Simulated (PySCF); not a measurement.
# C$_{4}$H$_{6}$F$_{8}$O$_{3}$Ru: energy and gradient calculation

C$_{4}$H$_{6}$F$_{8}$O$_{3}$Ru, computed with PBE0/def2-SVP, RKS, core potentials def2-svp (PySCF 2.14.0).

The geometry comes from this level: GFN2-xTB. Figures and captions count atoms from 1; the log counts them from 0 in places.

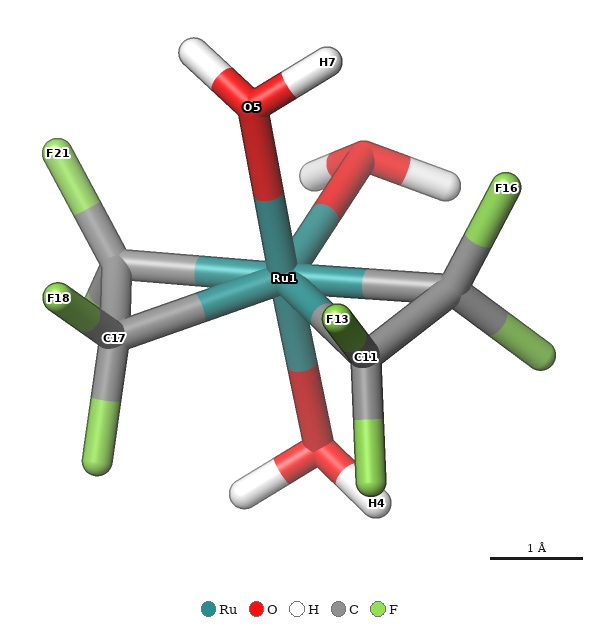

*The structure as given in the input (stick view, seen at a tilt; atoms are numbered from 1 in the order of the input). Sticks mark near contacts.*

Summary:

| quantity | value |
| --- | --- |
| outcome | converged |
| total energy | −1273.240788 hartree |
| basis functions | 271 |
| largest force | 1.583 eV/Å |
| HOMO | −6.10 eV |
| LUMO | −0.97 eV |
| dipole moment | 5.33 D |
| hardware | 8 threads of Arm Neoverse N1, 98 GiB of memory available, shared host |
| wall time | 69 s (CPU time 9.3 min) |
| peak memory | 2.6 GiB |

Input (input.py):
```python
from pyscf import gto, dft

mol = gto.M(
    atom='''
Ru    -0.007920     0.080350    -0.032230
O      0.198890    -1.951800    -0.998540
H     -0.523020    -2.542400    -0.734650
H      1.024970    -2.384980    -0.735290
O     -0.212350     2.104720     0.843930
H     -1.048450     2.535600     0.616220
H      0.514720     2.696850     0.604590
O     -0.087470     1.066280    -2.219920
H     -0.822080     0.639160    -2.674640
H      0.723310     0.791710    -2.662790
C      1.521320    -0.336040     1.192180
F      1.784850    -1.661230     1.363620
F      1.618360     0.301870     2.368950
C      1.969930     0.286690    -0.021380
F      2.729500    -0.465070    -0.882310
F      2.519860     1.537070     0.057320
C     -1.443160    -0.627870     1.171550
F     -1.678420    -0.022360     2.346170
F     -1.446650    -1.979110     1.341260
C     -1.988160    -0.102050    -0.048540
F     -2.771590     1.017690     0.023020
F     -2.576440    -0.985070    -0.918530
''',
    basis='def2-svp',
    verbose=3,
    ecp={'Ru': 'def2-svp'},
    max_memory=9920,
)

calc0 = dft.RKS(mol, xc='pbe0')
calc0 = calc0.density_fit(auxbasis='def2-universal-jkfit')
calc0.kernel()
if not calc0.converged:
    calc0 = calc0.newton().run(calc0.mo_coeff, calc0.mo_occ)

energy = calc0.e_tot
print('Final energy', energy)
grad = calc0.nuc_grad_method().kernel()
dip = calc0.dip_moment()
pop, q = calc0.mulliken_pop()
```

Launch command:
```bash
OMP_NUM_THREADS=8 python input.py
```

The program's output:
```
converged SCF energy = -1273.24078797323
Final energy -1273.240787973227
--------------- DFRKS gradients ---------------
         x                y                z
0 Ru     0.0011132849    -0.0130109928     0.0278817927
1 O     0.0014198551    -0.0132452166    -0.0008258569
2 H    -0.0014115911    -0.0029810451    -0.0033368158
3 H     0.0019002828    -0.0025772642    -0.0033844491
4 O    -0.0012366336     0.0114774197     0.0043565314
5 H    -0.0014346984     0.0019213663     0.0011810827
6 H     0.0010824414     0.0021372015     0.0010457400
7 O     0.0001841853    -0.0011689469    -0.0095501494
8 H    -0.0014533588     0.0020937188     0.0020735487
9 H     0.0010122385     0.0023311092     0.0020805295
10 C     0.0086287219     0.0080878425    -0.0128358622
11 F    -0.0037141655    -0.0048199309    -0.0007293999
12 F    -0.0035296020     0.0031134371     0.0040837335
13 C    -0.0277970033    -0.0015306924     0.0016444653
14 F     0.0011657274    -0.0029638812    -0.0029447377
15 F     0.0006517179     0.0024346960    -0.0006018091
16 C    -0.0098417720     0.0061135011    -0.0129007112
17 F     0.0026278904     0.0037136376     0.0041570974
18 F     0.0046023202    -0.0039132958    -0.0005811067
19 C     0.0275104565     0.0040183564     0.0020411957
20 F    -0.0010900556     0.0022597580    -0.0002136092
21 F    -0.0007687428    -0.0032274267    -0.0027703492
----------------------------------------------
Dipole moment(X, Y, Z, Debye): -0.07691,  1.15769, -5.20352
 ** Mulliken pop  **
pop of  0 Ru 4s          -0.35352
pop of  0 Ru 5s           1.66387
pop of  0 Ru 6s           0.67799
pop of  0 Ru 7s           0.56020
pop of  0 Ru 8s           0.07116
pop of  0 Ru 4px          1.98555
pop of  0 Ru 4py          1.97927
pop of  0 Ru 4pz          1.97979
pop of  0 Ru 5px          0.27767
pop of  0 Ru 5py          0.12434
pop of  0 Ru 5pz          0.13442
pop of  0 Ru 6px          0.08971
pop of  0 Ru 6py          0.09396
pop of  0 Ru 6pz          0.09252
pop of  0 Ru 4dxy         1.41862
pop of  0 Ru 4dyz         1.09020
pop of  0 Ru 4dz^2        1.23695
pop of  0 Ru 4dxz         1.16403
pop of  0 Ru 4dx2-y2      0.81254
pop of  0 Ru 5dxy         0.34753
pop of  0 Ru 5dyz         0.24573
pop of  0 Ru 5dz^2        0.29477
pop of  0 Ru 5dxz         0.26404
pop of  0 Ru 5dx2-y2      0.26500
pop of  0 Ru 4f-3         0.00177
pop of  0 Ru 4f-2         0.00128
pop of  0 Ru 4f-1         0.00095
pop of  0 Ru 4f+0         0.00126
pop of  0 Ru 4f+1         0.00253
pop of  0 Ru 4f+2         0.00243
pop of  0 Ru 4f+3         0.00358
pop of  1 O 1s            1.98853
pop of  1 O 2s            1.07030
pop of  1 O 3s            0.59412
pop of  1 O 2px           0.84203
pop of  1 O 2py           0.93581
pop of  1 O 2pz           1.09991
pop of  1 O 3px           0.37582
pop of  1 O 3py           0.56333
pop of  1 O 3pz           0.73272
pop of  1 O 3dxy          0.00461
pop of  1 O 3dyz          0.00170
pop of  1 O 3dz^2         0.00105
pop of  1 O 3dxz          0.00163
pop of  1 O 3dx2-y2       0.00010
pop of  2 H 1s            0.65796
pop of  2 H 2s            0.04748
pop of  2 H 2px           0.03122
pop of  2 H 2py           0.02079
pop of  2 H 2pz           0.01890
pop of  3 H 1s            0.65810
pop of  3 H 2s            0.04748
pop of  3 H 2px           0.03503
pop of  3 H 2py           0.01698
pop of  3 H 2pz           0.01890
pop of  4 O 1s            1.98847
pop of  4 O 2s            1.06922
pop of  4 O 3s            0.59144
pop of  4 O 2px           0.83900
pop of  4 O 2py           0.93165
pop of  4 O 2pz           1.11075
pop of  4 O 3px           0.36427
pop of  4 O 3py           0.55601
pop of  4 O 3pz           0.73829
pop of  4 O 3dxy          0.00477
pop of  4 O 3dyz          0.00181
pop of  4 O 3dz^2         0.00112
pop of  4 O 3dxz          0.00147
pop of  4 O 3dx2-y2       0.00011
pop of  5 H 1s            0.66106
pop of  5 H 2s            0.04118
pop of  5 H 2px           0.03559
pop of  5 H 2py           0.01681
pop of  5 H 2pz           0.01880
pop of  6 H 1s            0.66123
pop of  6 H 2s            0.04071
pop of  6 H 2px           0.03161
pop of  6 H 2py           0.02062
pop of  6 H 2pz           0.01892
pop of  7 O 1s            1.98869
pop of  7 O 2s            1.07099
pop of  7 O 3s            0.60609
pop of  7 O 2px           0.82810
pop of  7 O 2py           1.06499
pop of  7 O 2pz           0.98004
pop of  7 O 3px           0.36134
pop of  7 O 3py           0.69557
pop of  7 O 3pz           0.60711
pop of  7 O 3dxy          0.00264
pop of  7 O 3dyz          0.00204
pop of  7 O 3dz^2         0.00056
pop of  7 O 3dxz          0.00374
pop of  7 O 3dx2-y2       0.00048
pop of  8 H 1s            0.67244
pop of  8 H 2s            0.03957
pop of  8 H 2px           0.03114
pop of  8 H 2py           0.02193
pop of  8 H 2pz           0.01949
pop of  9 H 1s            0.67249
pop of  9 H 2s            0.03961
pop of  9 H 2px           0.03394
pop of  9 H 2py           0.01936
pop of  9 H 2pz           0.01926
pop of  10 C 1s           1.98556
pop of  10 C 2s           0.91934
pop of  10 C 3s           0.08423
pop of  10 C 2px          0.78865
pop of  10 C 2py          0.54433
pop of  10 C 2pz          0.62832
pop of  10 C 3px          0.29448
pop of  10 C 3py          0.09557
pop of  10 C 3pz          0.12706
pop of  10 C 3dxy         0.01922
pop of  10 C 3dyz         0.03546
pop of  10 C 3dz^2        0.03177
pop of  10 C 3dxz         0.02034
pop of  10 C 3dx2-y2      0.02313
pop of  11 F 1s           1.98964
pop of  11 F 2s           1.13552
pop of  11 F 3s           0.78894
pop of  11 F 2px          1.19609
pop of  11 F 2py          0.95743
pop of  11 F 2pz          1.18406
pop of  11 F 3px          0.70560
pop of  11 F 3py          0.54785
pop of  11 F 3pz          0.70525
pop of  11 F 3dxy         0.00204
pop of  11 F 3dyz         0.00150
pop of  11 F 3dz^2        0.00104
pop of  11 F 3dxz         0.00016
pop of  11 F 3dx2-y2      0.00285
pop of  12 F 1s           1.98965
pop of  12 F 2s           1.13801
pop of  12 F 3s           0.78430
pop of  12 F 2px          1.20374
pop of  12 F 2py          1.13924
pop of  12 F 2pz          0.99647
pop of  12 F 3px          0.70143
pop of  12 F 3py          0.65773
pop of  12 F 3pz          0.56384
pop of  12 F 3dxy         0.00046
pop of  12 F 3dyz         0.00279
pop of  12 F 3dz^2        0.00280
pop of  12 F 3dxz         0.00173
pop of  12 F 3dx2-y2      0.00049
pop of  13 C 1s           1.98560
pop of  13 C 2s           0.91493
pop of  13 C 3s           0.06775
pop of  13 C 2px          0.72997
pop of  13 C 2py          0.53615
pop of  13 C 2pz          0.71813
pop of  13 C 3px          0.24452
pop of  13 C 3py          0.10489
pop of  13 C 3pz          0.21511
pop of  13 C 3dxy         0.03009
pop of  13 C 3dyz         0.02542
pop of  13 C 3dz^2        0.02108
pop of  13 C 3dxz         0.01843
pop of  13 C 3dx2-y2      0.02403
pop of  14 F 1s           1.98963
pop of  14 F 2s           1.13428
pop of  14 F 3s           0.79165
pop of  14 F 2px          1.11832
pop of  14 F 2py          1.11633
pop of  14 F 2pz          1.10179
pop of  14 F 3px          0.65766
pop of  14 F 3py          0.65916
pop of  14 F 3pz          0.65244
pop of  14 F 3dxy         0.00153
pop of  14 F 3dyz         0.00171
pop of  14 F 3dz^2        0.00141
pop of  14 F 3dxz         0.00178
pop of  14 F 3dx2-y2      0.00093
pop of  15 F 1s           1.98964
pop of  15 F 2s           1.13410
pop of  15 F 3s           0.79109
pop of  15 F 2px          1.15219
pop of  15 F 2py          0.98434
pop of  15 F 2pz          1.20095
pop of  15 F 3px          0.68065
pop of  15 F 3py          0.57334
pop of  15 F 3pz          0.71238
pop of  15 F 3dxy         0.00241
pop of  15 F 3dyz         0.00135
pop of  15 F 3dz^2        0.00101
pop of  15 F 3dxz         0.00033
pop of  15 F 3dx2-y2      0.00234
pop of  16 C 1s           1.98556
pop of  16 C 2s           0.91931
pop of  16 C 3s           0.08461
pop of  16 C 2px          0.79456
pop of  16 C 2py          0.53755
pop of  16 C 2pz          0.62918
pop of  16 C 3px          0.29317
pop of  16 C 3py          0.09743
pop of  16 C 3pz          0.12697
pop of  16 C 3dxy         0.01726
pop of  16 C 3dyz         0.03403
pop of  16 C 3dz^2        0.03167
pop of  16 C 3dxz         0.02171
pop of  16 C 3dx2-y2      0.02521
pop of  17 F 1s           1.98965
pop of  17 F 2s           1.13798
pop of  17 F 3s           0.78438
pop of  17 F 2px          1.19822
pop of  17 F 2py          1.14381
pop of  17 F 2pz          0.99740
pop of  17 F 3px          0.69861
pop of  17 F 3py          0.66028
pop of  17 F 3pz          0.56452
pop of  17 F 3dxy         0.00047
pop of  17 F 3dyz         0.00265
pop of  17 F 3dz^2        0.00279
pop of  17 F 3dxz         0.00187
pop of  17 F 3dx2-y2      0.00049
pop of  18 F 1s           1.98964
pop of  18 F 2s           1.13552
pop of  18 F 3s           0.78891
pop of  18 F 2px          1.20505
pop of  18 F 2py          0.94834
pop of  18 F 2pz          1.18423
pop of  18 F 3px          0.71165
pop of  18 F 3py          0.54157
pop of  18 F 3pz          0.70540
pop of  18 F 3dxy         0.00190
pop of  18 F 3dyz         0.00155
pop of  18 F 3dz^2        0.00104
pop of  18 F 3dxz         0.00011
pop of  18 F 3dx2-y2      0.00300
pop of  19 C 1s           1.98560
pop of  19 C 2s           0.91492
pop of  19 C 3s           0.06776
pop of  19 C 2px          0.71369
pop of  19 C 2py          0.55527
pop of  19 C 2pz          0.71518
pop of  19 C 3px          0.23153
pop of  19 C 3py          0.12019
pop of  19 C 3pz          0.21271
pop of  19 C 3dxy         0.03211
pop of  19 C 3dyz         0.02580
pop of  19 C 3dz^2        0.02129
pop of  19 C 3dxz         0.01817
pop of  19 C 3dx2-y2      0.02166
pop of  20 F 1s           1.98964
pop of  20 F 2s           1.13406
pop of  20 F 3s           0.79118
pop of  20 F 2px          1.11029
pop of  20 F 2py          1.02642
pop of  20 F 2pz          1.20074
pop of  20 F 3px          0.65344
pop of  20 F 3py          0.60079
pop of  20 F 3pz          0.71251
pop of  20 F 3dxy         0.00285
pop of  20 F 3dyz         0.00107
pop of  20 F 3dz^2        0.00101
pop of  20 F 3dxz         0.00059
pop of  20 F 3dx2-y2      0.00190
pop of  21 F 1s           1.98963
pop of  21 F 2s           1.13432
pop of  21 F 3s           0.79160
pop of  21 F 2px          1.14694
pop of  21 F 2py          1.09010
pop of  21 F 2pz          1.09941
pop of  21 F 3px          0.67652
pop of  21 F 3py          0.64145
pop of  21 F 3pz          0.65085
pop of  21 F 3dxy         0.00149
pop of  21 F 3dyz         0.00219
pop of  21 F 3dz^2        0.00143
pop of  21 F 3dxz         0.00132
pop of  21 F 3dx2-y2      0.00094
 ** Mulliken atomic charges  **
charge of    0Ru =     -0.53017
charge of    1O =     -0.21167
charge of    2H =      0.22366
charge of    3H =      0.22351
charge of    4O =     -0.19838
charge of    5H =      0.22656
charge of    6H =      0.22690
charge of    7O =     -0.21239
charge of    8H =      0.21543
charge of    9H =      0.21534
charge of   10C =      0.40253
charge of   11F =     -0.21798
charge of   12F =     -0.18269
charge of   13C =      0.36392
charge of   14F =     -0.22862
charge of   15F =     -0.22612
charge of   16C =      0.40176
charge of   17F =     -0.18312
charge of   18F =     -0.21789
charge of   19C =      0.36411
charge of   20F =     -0.22651
charge of   21F =     -0.22819
```

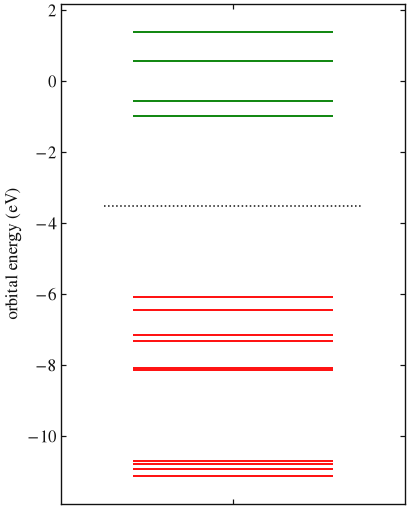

*Orbital energies near the frontier; the dotted line parts filled from empty levels, and levels within 0.02 eV of each other stand side by side.*

Highest filled −6.10 eV, lowest empty −0.97 eV, 5.13 eV apart.
